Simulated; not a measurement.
# ZrSi3O8: the cell at several levels of theory, part 3 of 3

The system is ZrSi3O8 in the tetragonal host structure, a generated structure that needn't be the ground state.

Plane waves. Earlier steps stand in the parts before.

## (4) PBEsol: cell and atoms

It starts from the cell of step 2.

input.yaml

```yaml
crystal:
  lattice:
    - [3.5524316289, 0.0, 0.0]
    - [0.0, 5.7719802376, 0.0]
    - [0.0, 0.0, 6.3562958369]
  atoms:
    - { symbol: Si, position: [0.5, 0.2530027724, 0.5758626552] }
    - { symbol: Zr, position: [0.0, 0.0, -0.0493609041] }
    - { symbol: O, position: [0.5, 0.0, 0.4292899551] }
    - { symbol: O, position: [0.0, 0.2928911198, 0.0861155893] }
    - { symbol: O, position: [0.0, 0.2679109011, 0.6666403365] }
    - { symbol: O, position: [0.5, 0.0, 0.7982246926] }
    - { symbol: Si, position: [0.5, 0.7469972276, 0.5758626552] }
    - { symbol: Si, position: [0.0, 0.5, -0.0957502369] }
    - { symbol: O, position: [0.5, 0.5, 0.4354152892] }
    - { symbol: O, position: [0.0, 0.7071088802, 0.0861155893] }
    - { symbol: O, position: [0.0, 0.7320890989, 0.6666403365] }
    - { symbol: O, position: [0.5, 0.5, 0.824944042] }
kpoints:
  mp_grid: { grid: [6, 4, 4] }
hamiltonian:
  xc: pbesol
scf:
  occupations: { method: fermi_dirac, width: 0.02 }
relax:
  f_tol: 0.005
  cell: {}
```

The log of the run:

```text
Engine: dft, x86_64-unknown-linux-gnu
Pseudopotentials: kind: paw
Pseudopotential: Si, paw, valence charge 4, recommended cutoff 420 eV (normal), Si.paw
Pseudopotential: Zr, paw, valence charge 12, recommended cutoff 420 eV (normal), Zr.paw
Pseudopotential: O, paw, valence charge 6, recommended cutoff 420 eV (normal), O.paw
Functional definition: PBEsol
  exchange = pbesol_x
  correlation = pbesol_c
Crystal: 12 atoms, lattice volume = 130.333 Å³
Basis set: ecut = 420 eV, 2545 PW (Γ), exchange–correlation on 48×80×90 points (8 copies of the dense FFT grid, shifted against one another)
Bands: 48, of which v1, the nominal top of the filled ones, is band 36 counted from 1 (35 counted from 0)
Symmetry: 4 space group operations
Space group: Pmm2 (ITA 25), of the structure as read, at distance tolerance 5.1e-5 Å
k-points: 36 of 96 (time reversal used)
Non-local potential: Si, projectors of the file, l = 0: 2, l = 1: 2, l = 2: 2
Non-local potential: Zr, projectors of the file, l = 0: 3, l = 1: 2, l = 2: 2, l = 3: 2
Non-local potential: O, projectors of the file, l = 0: 2, l = 1: 2, l = 2: 1
PAW form: soft (Blöchl's): semilocal exchange-correlation on the pseudo side does not see the compensation charge
PAW frozen core: Si, regenerated for the run's functional, and the local potential with it (the file was generated under x = pbe(κ = 0.804, μ = 0.2195149727645171), c = pbe(β = 0.06672455060314922))
PAW frozen core: Zr, regenerated for the run's functional, and the local potential with it (the file was generated under x = pbe(κ = 0.804, μ = 0.2195149727645171), c = pbe(β = 0.06672455060314922))
PAW frozen core: O, regenerated for the run's functional, and the local potential with it (the file was generated under x = pbe(κ = 0.804, μ = 0.2195149727645171), c = pbe(β = 0.06672455060314922))
PAW one-centre angular grid: Si, 110 points (default); XC on 64 Gauss nodes
PAW one-centre angular grid: Zr, 590 points (default); XC on 64 Gauss nodes
PAW one-centre angular grid: O, 110 points (default); XC on 64 Gauss nodes
Initial density: superposition of atomic densities (neutral atoms: chi_scale 0, normalization atom), corrected by the library's trained network
Initial wavefunctions: pseudopotential atomic-orbital guess
Functional: x = pbesol(κ = 0.804, μ = 0.12345679012345678), c = pbesol(β = 0.046)
SCF iter   1: F=—  HF=-10490.800576 eV  |F-HF|=—  |Δ(HF+E_count)|=         —  Δρ=1.55e-2  dr2=2.52e-1  ethr=1.77e-3  ⟨swp⟩=7.5  Hψ=8234  notcnv=0  defer=20
preconditioner: auto → Resta (q_TF=auto, 2.471 Å⁻¹)  ε∞=3.9  [insulator: Δε(μ)=3.690 eV  Ē_g=15.965 eV  σ=0.020 eV  W_gap=1.00  n_scr=38 (ndim 8)  ℏωp=27.2 eV  f_vac=0.067  D(μ)=0.00/eV (n_scr^D=0)  ε∞_Penn≈3.9]
SCF iter   2: F=—  HF=-10490.733916 eV  |F-HF|=—  |Δ(HF+E_count)|=   6.67e-2  Δρ=3.13e-3  dr2=8.39e-3  ethr=3.50e-4  ⟨swp⟩=2.3  Hψ=3097  notcnv=0  defer=166
SCF iter   3: F=—  HF=-10490.733440 eV  |F-HF|=—  |Δ(HF+E_count)|=   4.76e-4  Δρ=1.53e-3  dr2=1.95e-3  ethr=1.17e-5  ⟨swp⟩=2.0  Hψ=2623  notcnv=0  defer=166
SCF iter   4: F=—  HF=-10490.733717 eV  |F-HF|=—  |Δ(HF+E_count)|=   2.78e-4  Δρ=7.51e-4  dr2=7.23e-4  ethr=2.71e-6  ⟨swp⟩=2.0  Hψ=2623  notcnv=0  defer=166
SCF iter   5: F=—  HF=-10490.733675 eV  |F-HF|=—  |Δ(HF+E_count)|=   4.20e-5  Δρ=1.51e-4  dr2=2.92e-5  ethr=1.00e-6  ⟨swp⟩=2.2  Hψ=2331  notcnv=0  defer=166
SCF iter   6: F=—  HF=-10490.733606 eV  |F-HF|=—  |Δ(HF+E_count)|=   6.94e-5  Δρ=9.10e-5  dr2=9.74e-6  ethr=4.05e-8  ⟨swp⟩=2.0  Hψ=2646  notcnv=0  defer=166
SCF iter   7: F=—  HF=-10490.733607 eV  |F-HF|=—  |Δ(HF+E_count)|=   1.10e-6  Δρ=1.95e-5  dr2=5.87e-7  ethr=1.35e-8  ⟨swp⟩=2.0  Hψ=2563  notcnv=0  defer=166
SCF iter   8: F=-10490.733607 eV  HF=-10490.733607 eV  |F-HF|=2.40e-8  |Δ(HF+E_count)|=   5.90e-7  Δρ=6.76e-6  dr2=6.92e-8  ethr=1.39e-10  ⟨swp⟩=5.0  Hψ=6496  notcnv=0
SCF 1 converged in 8 iterations: F = -10490.733607 eV  dr2 = 6.92e-8
relax step   1: F+E_penalty+E_count = -10490.73360748 eV  Δ(F+E_penalty+E_count) = +0.000e0 eV  max|allowed force component| = 2.211e-1 eV/Å  Δτ_max = 0.0000 Å  P = -4.829 GPa  Ω = 130.333 Å³  (8 SCF iters, dr2 threshold 1.00e-7 eV, accepted)
[... from here on, the SCF cycles and remarks between the steps are left out ...]
relax step   2: F+E_penalty+E_count = -10490.82619759 eV  Δ(F+E_penalty+E_count) = -9.259e-2 eV  max|allowed force component| = 2.793e-1 eV/Å  Δτ_max = 0.0794 Å  P = -1.273 GPa  Ω = 123.995 Å³  energy of the carried Pulay correction = +3.201e-2 eV  (7 SCF iters, dr2 threshold 1.20e-6 eV, accepted)
relax step   3: F+E_penalty+E_count = -10490.85784186 eV  Δ(F+E_penalty+E_count) = -3.164e-2 eV  max|allowed force component| = 2.943e-1 eV/Å  Δτ_max = 0.0414 Å  P = +0.804 GPa  Ω = 120.653 Å³  energy of the carried Pulay correction = +4.955e-2 eV  (7 SCF iters, dr2 threshold 1.20e-6 eV, accepted)
relax step   4: F+E_penalty+E_count = -10490.86478130 eV  Δ(F+E_penalty+E_count) = -6.939e-3 eV  max|allowed force component| = 1.480e-1 eV/Å  Δτ_max = 0.0147 Å  P = +0.635 GPa  Ω = 120.368 Å³  energy of the carried Pulay correction = +5.107e-2 eV  (5 SCF iters, dr2 threshold 1.20e-6 eV, accepted)
relax step   5: F+E_penalty+E_count = -10490.86523166 eV  Δ(F+E_penalty+E_count) = -4.504e-4 eV  max|allowed force component| = 4.231e-1 eV/Å  Δτ_max = 0.0373 Å  P = -0.492 GPa  Ω = 119.807 Å³  energy of the carried Pulay correction = +5.406e-2 eV  (6 SCF iters, dr2 threshold 1.20e-6 eV, rejected (line search))
relax step   6: F+E_penalty+E_count = -10490.86890467 eV  Δ(F+E_penalty+E_count) = -4.123e-3 eV  max|allowed force component| = 4.133e-2 eV/Å  Δτ_max = 0.0181 Å  P = -0.037 GPa  Ω = 120.163 Å³  energy of the carried Pulay correction = +5.216e-2 eV  (11 SCF iters, accepted)
relax step   7: F+E_penalty+E_count = -10490.87202992 eV  Δ(F+E_penalty+E_count) = -3.125e-3 eV  max|allowed force component| = 2.867e-2 eV/Å  Δτ_max = 0.0119 Å  P = -0.032 GPa  Ω = 119.702 Å³  energy of the carried Pulay correction = +5.462e-2 eV  (6 SCF iters, dr2 threshold 1.07e-7 eV, accepted)
relax step   8: F+E_penalty+E_count = -10490.87781680 eV  Δ(F+E_penalty+E_count) = -5.787e-3 eV  max|allowed force component| = 3.600e-2 eV/Å  Δτ_max = 0.0226 Å  P = +0.091 GPa  Ω = 118.732 Å³  energy of the carried Pulay correction = +5.984e-2 eV  (6 SCF iters, dr2 threshold 6.91e-8 eV, accepted)
relax step   9: F+E_penalty+E_count = -10490.87701901 eV  Δ(F+E_penalty+E_count) = +7.978e-4 eV  max|allowed force component| = 9.991e-3 eV/Å  Δτ_max = 0.0021 Å  P = -0.019 GPa  Ω = 118.894 Å³  energy of the carried Pulay correction = +5.897e-2 eV  (5 SCF iters, dr2 threshold 8.51e-8 eV, accepted)
relax step  10: F+E_penalty+E_count = -10490.87696514 eV  Δ(F+E_penalty+E_count) = +5.387e-5 eV  max|allowed force component| = 4.961e-3 eV/Å  Δτ_max = 0.0006 Å  P = -0.005 GPa  Ω = 118.905 Å³  energy of the carried Pulay correction = +5.891e-2 eV  (6 SCF iters, dr2 threshold 6.24e-9 eV, accepted)
relax step  11: F+E_penalty+E_count = -10490.84750813 eV  Δ(F+E_penalty+E_count) = +2.946e-2 eV  max|allowed force component| = 5.240e-3 eV/Å  Δτ_max = 0.0000 Å  P = -0.508 GPa  Ω = 118.905 Å³  stress off target by 7.26e-1 GPa  SCF on the basis re-selected at this cell (its energy is not comparable with the rows above)  (7 SCF iters)
relax step  12: F+E_penalty+E_count = -10490.84755641 eV  Δ(F+E_penalty+E_count) = -4.828e-5 eV  max|allowed force component| = 5.304e-3 eV/Å  Δτ_max = 0.0001 Å  P = -0.504 GPa  Ω = 118.900 Å³  energy of the carried Pulay correction = +2.911e-5 eV  (6 SCF iters, dr2 threshold 1.20e-6 eV, accepted)
relax step  13: F+E_penalty+E_count = -10490.86460718 eV  Δ(F+E_penalty+E_count) = -1.705e-2 eV  max|allowed force component| = 1.062e-1 eV/Å  Δτ_max = 0.0685 Å  P = -0.210 GPa  Ω = 116.119 Å³  energy of the carried Pulay correction = +1.471e-2 eV  (6 SCF iters, dr2 threshold 1.20e-6 eV, accepted)
relax step  14: F+E_penalty+E_count = -10490.86286225 eV  Δ(F+E_penalty+E_count) = +1.745e-3 eV  max|allowed force component| = 8.331e-2 eV/Å  Δτ_max = 0.0178 Å  P = +0.515 GPa  Ω = 116.504 Å³  energy of the carried Pulay correction = +1.265e-2 eV  (6 SCF iters, dr2 threshold 1.09e-6 eV, accepted)
relax step  15: F+E_penalty+E_count = -10490.86211089 eV  Δ(F+E_penalty+E_count) = +7.514e-4 eV  max|allowed force component| = 1.744e-2 eV/Å  Δτ_max = 0.0092 Å  P = -0.081 GPa  Ω = 117.020 Å³  energy of the carried Pulay correction = +1.003e-2 eV  (6 SCF iters, dr2 threshold 1.20e-6 eV, accepted)
relax step  16: F+E_penalty+E_count = -10490.86251510 eV  Δ(F+E_penalty+E_count) = -4.042e-4 eV  max|allowed force component| = 5.093e-3 eV/Å  Δτ_max = 0.0010 Å  P = -0.006 GPa  Ω = 116.948 Å³  energy of the carried Pulay correction = +1.041e-2 eV  (6 SCF iters, dr2 threshold 5.25e-8 eV, accepted)
relax step  17: F+E_penalty+E_count = -10490.86249197 eV  Δ(F+E_penalty+E_count) = +2.313e-5 eV  max|allowed force component| = 1.724e-3 eV/Å  Δτ_max = 0.0004 Å  P = +0.001 GPa  Ω = 116.953 Å³  energy of the carried Pulay correction = +1.038e-2 eV  (6 SCF iters, dr2 threshold 1.62e-9 eV, accepted)
relax step  18: F+E_penalty+E_count = -10490.85333885 eV  Δ(F+E_penalty+E_count) = +9.153e-3 eV  max|allowed force component| = 1.936e-3 eV/Å  Δτ_max = 0.0000 Å  P = -0.090 GPa  Ω = 116.953 Å³  stress off target by 1.98e-1 GPa  SCF on the basis re-selected at this cell (its energy is not comparable with the rows above)  (6 SCF iters)
relax step  19: F+E_penalty+E_count = -10490.85612551 eV  Δ(F+E_penalty+E_count) = -2.787e-3 eV  max|allowed force component| = 1.022e-2 eV/Å  Δτ_max = 0.0106 Å  P = +0.058 GPa  Ω = 116.496 Å³  energy of the carried Pulay correction = +2.505e-3 eV  (6 SCF iters, dr2 threshold 9.83e-8 eV, accepted)
relax step  20: F+E_penalty+E_count = -10490.85608846 eV  Δ(F+E_penalty+E_count) = +3.705e-5 eV  max|allowed force component| = 6.410e-3 eV/Å  Δτ_max = 0.0008 Å  P = -0.014 GPa  Ω = 116.506 Å³  energy of the carried Pulay correction = +2.448e-3 eV  (6 SCF iters, dr2 threshold 3.82e-8 eV, accepted)
relax step  21: F+E_penalty+E_count = -10490.85606534 eV  Δ(F+E_penalty+E_count) = +2.312e-5 eV  max|allowed force component| = 1.359e-3 eV/Å  Δτ_max = 0.0004 Å  P = -0.002 GPa  Ω = 116.511 Å³  energy of the carried Pulay correction = +2.422e-3 eV  (6 SCF iters, dr2 threshold 2.57e-9 eV, accepted)
relax step  22: F+E_penalty+E_count = -10490.85349891 eV  Δ(F+E_penalty+E_count) = +2.566e-3 eV  max|allowed force component| = 1.436e-3 eV/Å  Δτ_max = 0.0000 Å  P = -0.017 GPa  Ω = 116.511 Å³  stress off target by 4.85e-2 GPa  SCF on the basis re-selected at this cell (its energy is not comparable with the rows above)  (8 SCF iters)
basis re-selected at this cell: Δ(F+E_penalty+E_count) = +2.566e-3 eV, ΔP = -0.015 GPa vs the last step (what re-selecting the basis moved, of the pressure what is left beyond the Pulay correction that the steps carried, after the strain that the cell walked since its last selection, with what the two solves' SCF thresholds leave and, on support functions, any second-order correction that the steps lacked; it is no measure of the basis error at this ecutwfc). This SCF's stress stands 4.85e-2 GPa from its target on what of the cell is left free (relax.cell.stress_tol is 5.00e-2 GPa) and its largest allowed force component is 1.44e-3 eV/Å (relax.f_tol is 5.00e-3 eV/Å): within both
SCF converged after 8 iterations
Free energy (F): -10490.853499 eV
Harris-Foulkes:  -10490.853499 eV  (|F-HF|=3.64e-12)
Internal energy: -10490.853499 eV  (E = F + TS)
E sigma→0 (E₀):  -10490.853499 eV
Fermi energy:    10.290980 eV
--- Per-component energies (eV) ---
  E_band       = -97.582265
  E_kinetic    = 1894.153395
  E_local      = -3604.189374  (includes V_loc(G=0)·N_el)
  E_nonlocal   = 530.774012
  E_hartree    = 1275.472480
  E_xc         = -916.589767
  E_vxc        = -1091.814141  (∫ρ·V_xc dr)
  E_paw        = -5617.980204  (= ΣΔE_a)
  E_vpaw       = -377.471090  (= ΣTr[D̂ρ^β])
  E_aug_tail   = 0.019974  (compensation charges beyond the density's cutoff)
  E_ewald      = -4053.056721
  E_core_change = 0.542706  (= ΣΔE_core)
  E_smearing   = -0.000000  (= −TS)
  E_closure    = -0.000000  (closes the sum)
  Σ components = -10490.853499   (vs F -10490.853499, Δ=0.00e0)
--- Forces (eV/Å), atoms counted from 1 ---
  atom   1  Si     0.00000000    -0.00024935     0.00094292
  atom   2  Zr     0.00000000     0.00000000     0.00132354
  atom   3  O      0.00000000     0.00000000    -0.00008798
  atom   4  O      0.00000000     0.00102137    -0.00096185
  atom   5  O     -0.00000000    -0.00003441    -0.00043035
  atom   6  O      0.00000000     0.00000000    -0.00049806
  atom   7  Si     0.00000000     0.00024935     0.00094292
  atom   8  Si     0.00000000     0.00000000     0.00143574
  atom   9  O      0.00000000     0.00000000    -0.00084336
  atom  10  O      0.00000000    -0.00102137    -0.00096185
  atom  11  O     -0.00000000     0.00003441    -0.00043035
  atom  12  O      0.00000000     0.00000000    -0.00043112
  max |Σ_I F_I| component: 2.14e-7 eV/Å
--- Stress (GPa, compression-positive) ---
       -0.005357       0.000000       0.000000
        0.000000       0.004218       0.000000
        0.000000       0.000000      -0.048483
  P = ⅓ Tr σ = -0.0165 GPa (-0.165 kbar)
--- Band table (eV; the first three rows and the last of 36) ---
  k-point 0: bands = ["-38.5286", "-17.3882", "-17.0773", "-16.7467", "-12.3011", "-10.3325", "-10.0572", "-9.3451", "-8.9746", "-8.6672", "-8.5526", "-7.1733", "0.6924", "0.7229", "1.6822", "2.1161", "2.7155", "2.7268", "3.0516", "3.2289", "3.7453", "3.9176", "4.9336", "4.9938", "5.5068", "5.5796", "5.9532", "6.4545", "6.5270", "6.9096", "6.9322", "7.2550", "7.6031", "7.9242", "8.1302", "8.4420", "12.0930", "13.0677", "14.0525", "14.1515", "14.7631", "15.3831", "16.1762", "16.8225", "16.8995", "18.1365", "18.6262", "18.8050"]
[... 3 lines left out ...]
--- Relaxed structure (19 steps of the walk, 18 accepted, 3 SCFs on fresh bases) ---
  F+E_penalty+E_count = -10490.85349891 eV   max|allowed force component| = 1.436e-3 eV/Å   (the final SCF, on the basis selected at the relaxed cell)
  cell:  # Å, volume = 116.5107 Å³
    - [3.5171622157900977, 0.0, 0.0]
    - [0.0, 5.775886233472021, 0.0]
    - [0.0, 0.0, 5.735283015859223]
  atoms:
    - { symbol: Si, position: [0.5, 0.2533313852607881, 0.5613701470380266] }
    - { symbol: Zr, position: [1.0853471293664238e-34, -2.027583499274612e-20, -0.024235965040735327] }
    - { symbol: O, position: [0.5, -2.027583499274612e-20, 0.39163007433205776] }
    - { symbol: O, position: [-9.138093391641206e-35, 0.29477479326143813, 0.11645259169206047] }
    - { symbol: O, position: [1.2420606660944537e-34, 0.2669780327966527, 0.6599804617774858] }
    - { symbol: O, position: [0.5, -2.027583499274612e-20, 0.7977778402708644] }
    - { symbol: Si, position: [0.5, 0.7466686147392116, 0.5613701470380266] }
    - { symbol: Si, position: [1.0853471293664238e-34, 0.49999999999999994, -0.08383627535425585] }
    - { symbol: O, position: [0.5, 0.49999999999999994, 0.4105345251169605] }
    - { symbol: O, position: [-2.5063577124003164e-34, 0.7052252067385619, 0.11645259169206047] }
    - { symbol: O, position: [-3.10779885335654e-34, 0.7330219672033472, 0.6599804617774858] }
    - { symbol: O, position: [0.5, 0.49999999999999994, 0.8325233995599628] }
```

Run time: 2 min. Hardware: 1 × NVIDIA H100 80GB HBM3 with 2 threads of AMD EPYC 7R13 (Zen 3), shared host; peak host memory 1.3 GiB.

Ionic steps:

```
step  energy change (meV/atom)  largest force (eV/Å)  pressure (GPa)  volume (Å³/atom)
   1                       0.0                0.2211           -4.83            10.861
   2                      -7.7                0.2793           -1.27            10.333
   3                     -10.4                0.2943            0.80            10.054
   4                     -10.9                0.1480            0.64            10.031
  5*                     -11.0                0.4231           -0.49             9.984
   6                     -11.3                0.0413           -0.04            10.014
   7                     -11.5                0.0287           -0.03             9.975
   8                     -12.0                0.0360            0.09             9.894
   9                     -12.0                0.0100           -0.02             9.908
  10                     -11.9                0.0050           -0.01             9.909
  11                      -9.5                0.0052           -0.51             9.909
  12                      -9.5                0.0053           -0.50             9.908
  13                     -10.9                0.1062           -0.21             9.677
  14                     -10.8                0.0833            0.51             9.709
  15                     -10.7                0.0174           -0.08             9.752
  16                     -10.7                0.0051           -0.01             9.746
  17                     -10.7                0.0017            0.00             9.746
  18                     -10.0                0.0019           -0.09             9.746
  19                     -10.2                0.0102            0.06             9.708
  20                     -10.2                0.0064           -0.01             9.709
  21                     -10.2                0.0014            0.00             9.709
  22                     -10.0                0.0014           -0.02             9.709
```

A star marks a trial step that the optimiser took back.

Steps 11, 18, 22 solve the same cell on a plane-wave basis chosen anew, so the energy can jump there without a move.

The table lists every geometry solved, with passes on a fresh basis, whose energies don't compare exactly with the rows above.

Edges and angles are those of the input's own cell, so that the axes keep their names.

|  | before | after | change |
| --- | --- | --- | --- |
| a (Å) | 3.552 | 3.517 | -0.99 % |
| b (Å) | 5.772 | 5.776 | +0.07 % |
| c (Å) | 6.356 | 5.735 | -9.77 % |
| α (°) | 90.000 | 90.000 | +0.00 % |
| β (°) | 90.000 | 90.000 | +0.00 % |
| γ (°) | 90.000 | 90.000 | +0.00 % |
| volume (Å³/atom) | 10.861 | 9.709 | -10.61 % |
| shortest distance (Å) | 1.663 | 1.651 | -0.74 % |
| space group | Pmm2 | Pmm2 | same |

## (5) All levels compared

The summary covers parts 1 to 3.

| level | a (Å) | b (Å) | c (Å) | volume (Å³/atom) | space group | SCF geometries |
| --- | --- | --- | --- | --- | --- | --- |
| PBE | 3.552 | 5.772 | 6.356 | 10.861 | Pmm2 | 54 |
| r2SCAN | 3.470 | 5.814 | 5.746 | 9.659 | Pmm2 | 15 |
| PBEsol | 3.517 | 5.776 | 5.735 | 9.709 | Pmm2 | 22 |

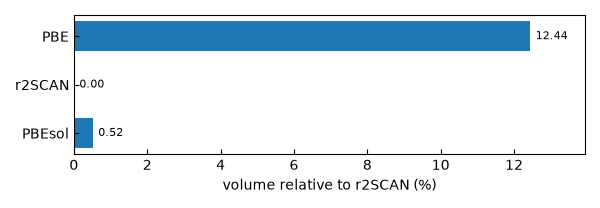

Relaxed volume of each level against r2SCAN.

In words: From the start to the first minimum the volume moved by +51.6 %. r2SCAN gives the smallest cell and PBE the largest; they differ by 12.4 % in volume, a mean of 4.0 % in length. The meshes differ: PBE 8×4×6, r2SCAN 6×4×4, PBEsol 6×4×4.
